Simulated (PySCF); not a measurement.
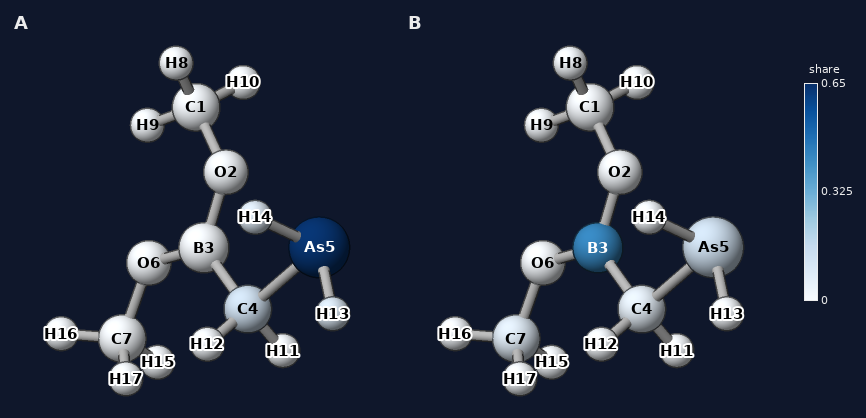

Each panel colours the atoms by their Löwdin share in one orbital (up to four of the largest shares; other atoms are shown as zero). The geometry was computed by an optimisation with GFN2-xTB. No frequency run is at hand to confirm it as a minimum. Method: ωB97X-D/def2-SVPD (PySCF 2.14.0).

The panels show the HOMO, LUMO, in some order. Which is which?

A: HOMO, −8.69 eV; As5 0.64, C4 0.12, H13 0.08, H14 0.07
B: LUMO, 1.65 eV; B3 0.43, As5 0.12, C7 0.07, C4 0.05

The geometry is semi-empirical. Around As, B such bond lengths and angles can be off by a tenth of an ångström or more and by several degrees, and values that hang on the shape move with them.

Run time: the TDDFT wB97X-D/def2-SVPD run behind this (17 atoms in its input) took 2.2 min on one thread of Arm Neoverse N1, with a peak memory of 1 GiB. The host was shared with other jobs.
